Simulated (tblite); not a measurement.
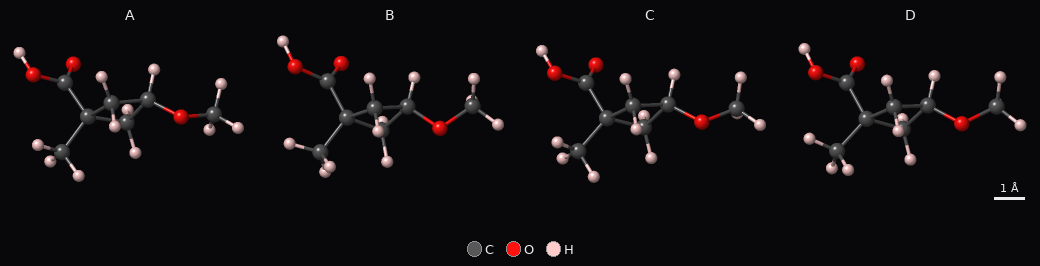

4 geometries from one relaxation of C7H12O3, in shuffled order. Style: ball-and-stick. Shown face on.

Level of theory: tblite, GFN2-xTB geometry optimisation, gas phase. 

**Order the frames from highest to lowest energy.**

B, D, C, A. They are steps 0, 33, 55, 108, at +28.6 kcal/mol, +2.54 kcal/mol, +0.93 kcal/mol relative to the last. The energy falls by 28.6 kcal/mol in 108 geometry steps. The largest move after the best rigid fit is that of an H atom, 1.01 Å. Largest moves by element: H 1.01 Å, O 0.61 Å, C 0.32 Å. Near-neighbour distances that change, for instance: C–O 1.266 → 1.202 Å, C–O 1.401 → 1.339 Å, H–O 1.023 → 0.970 Å, C–C 1.506 → 1.549 Å. Among the angles between lasting bonds that change: O–C–C 108.7° → 117.5°, C–C–C 109.1° → 117.4°, C–C–O 120.3° → 112.2°. Groups turn about C–O by about 50°, C–C by about 45°. The run took 0.87 s on 1 thread of Arm Neoverse V1 (shared host).
